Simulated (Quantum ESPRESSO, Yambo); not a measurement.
A series of runs on SnSe2 (1T monolayer).

The cell holds 3 atoms: 1 Sn and 2 Se. Its edges and angles: a = 3.873 Å, b = 3.873 Å, c = 15.000 Å, α = 90.0°, β = 90.0°, γ = 120.0°. Vacuum lies along c.

```xyz
3
Lattice="3.8733 0.0000 0.0000 -1.9366 3.3544 0.0000 0.0000 0.0000 15.0000" Properties=species:S:1:pos:R:3
Sn    0.0000    0.0000    7.5000
Se    0.0000    2.2362    9.0955
Se    1.9366    1.1181    5.9045
```

The structure was relaxed with PBE. The runs that relaxed it are not among those shown.

Binding of the lowest exciton below the direct gap on several meshes. Program: Yambo 5.3.0.

```
    run  100 / in-plane k points  binding (eV)
21×21×1                   0.2268         0.708
18×18×1                   0.3086         0.703
15×15×1                   0.4444         0.729
  9×9×1                    1.235         0.836
  6×6×1                    2.778         0.902
```

Q: Fit the values against 100 / in-plane k points by a straight line and predict the withheld run, 12×12×1 (100 / in-plane k points = 0.6944). How good is the prediction?

Least squares: the means are x = 0.9984 and y = 0.776 eV; Σ(x − x̄)(y − ȳ) = 0.3665 and Σ(x − x̄)² = 4.6, so the slope is 0.07968.

binding: 0.696 +0.0797 x eV, with an r.m.s. residual of 0.022 eV. It predicts 0.751 eV; the run gave 0.740 eV, a miss of −0.011 eV, 6 % of the range of the series. The prediction is good.

With all rows in place the slope between neighbours lies between -0.05439 and +0.1849, so the series is no line and its intercept is not to be trusted.

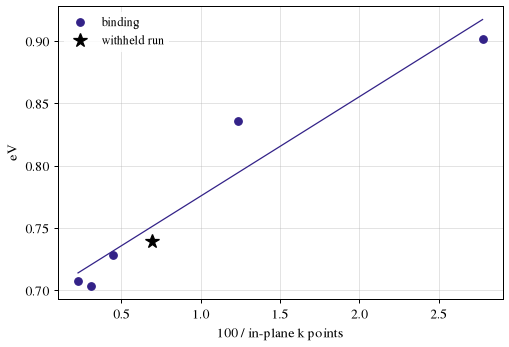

The fit and the withheld run.

Limits: not at the basis limit; no spin-orbit coupling.

Wall times in the study that this comes from, which may hold more runs than are used here (PBE, SnSe2, 3 atoms, cutoff 104 Ry), on shared hosts:

| program | run | k-mesh | bands | hardware | wall time |
| --- | --- | --- | --- | --- | --- |
| Quantum ESPRESSO's pw.x | SCF | 9×9×1 | – | 8 MPI ranks of Arm Neoverse V2 | 36 s |
| Quantum ESPRESSO's pw.x | states at fixed density | 9×9×1 | 58 | 8 MPI ranks of Arm Neoverse V2 | 11 s |
| Quantum ESPRESSO's pw.x | states at fixed density | 12×12×1 | 58 | 8 MPI ranks of Arm Neoverse V2 | 15 s |
| Quantum ESPRESSO's pw.x | states at fixed density | 15×15×1 | 58 | 8 MPI ranks of Arm Neoverse V2 | 21 s |
| Quantum ESPRESSO's pw.x | states at fixed density | 18×18×1 | 58 | 8 MPI ranks of Arm Neoverse V2 | 29 s |
| Quantum ESPRESSO's pw.x | states at fixed density | 21×21×1 | 58 | 8 MPI ranks of Arm Neoverse V2 | 36 s |

Each time is that of one step. Some steps read the files of earlier runs, which need not all be listed here.

[Paths, hosts, dates, memory and timing lines, banners, echoed tables and standing remarks are left out of the program output.]

[Logs are printed without paths, hosts, clocks, repeated set-up lines and the standing remarks that a program may print on its own settings, such as how far it seeks lower states.]

[Runs of the session that timed out or met a known fault of the program may be left out.]

[Hosts, paths, dates, database ids (printed as entryN), source tags and the programs' standing remarks are cut or masked in the printed files.]

[This study's Quantum ESPRESSO runs used version 7.5.]
